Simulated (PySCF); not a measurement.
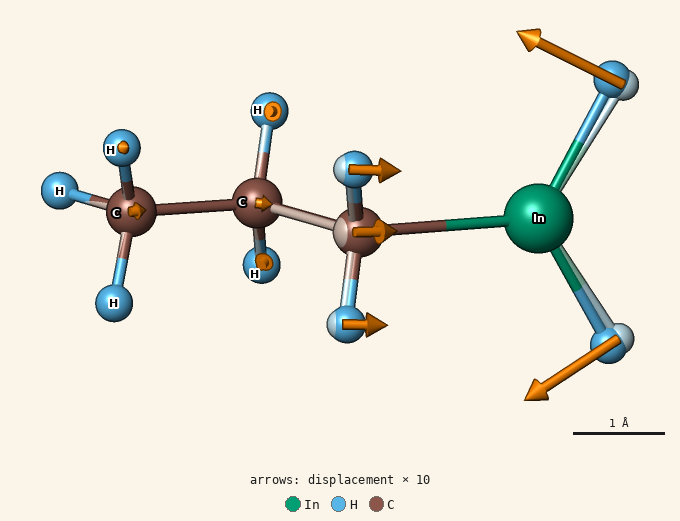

A relaxation of C3H9In. The starting structure is drawn faded, the final one solid; orange arrows show the displacements, magnified 10 times. The two geometries are superimposed by the best rigid fit.

Style: ball-and-stick. Shown face on.

The start comes from GFN2-xTB.

Computed with PBE0-D3(BJ)/def2-SVP geometry optimisation, gas phase in PySCF 2.14.0, density-fitted response routines. 

**Which element moves most?**

Hydrogen: up to 0.14 Å, against 0.06 Å for carbon.

**What did the optimiser do to the structure, and how much energy did it gain?**

An H atom moves most after the best rigid fit: 0.14 Å. Largest moves by element: H 0.14 Å, C 0.06 Å. In stays in place. Near-neighbour distances that change, for instance: C–In 2.239 → 2.181 Å, C–H 1.094 → 1.103 Å, H–In 1.750 → 1.742 Å. Among the angles between lasting bonds that change: H–In–H 110.2° → 118.9°, H–In–C 124.9° → 120.3°, H–In–C 125.0° → 120.8°. The energy falls by 0.070 eV in 4 geometry steps. The largest force component goes from 0.79 to 0.0083 eV/Å.

Timing: the PBE0-D3(BJ)/def2-SVP geometry optimisation behind this (13 atoms in its input) took 18 s of wall time on one thread (processor not recorded).
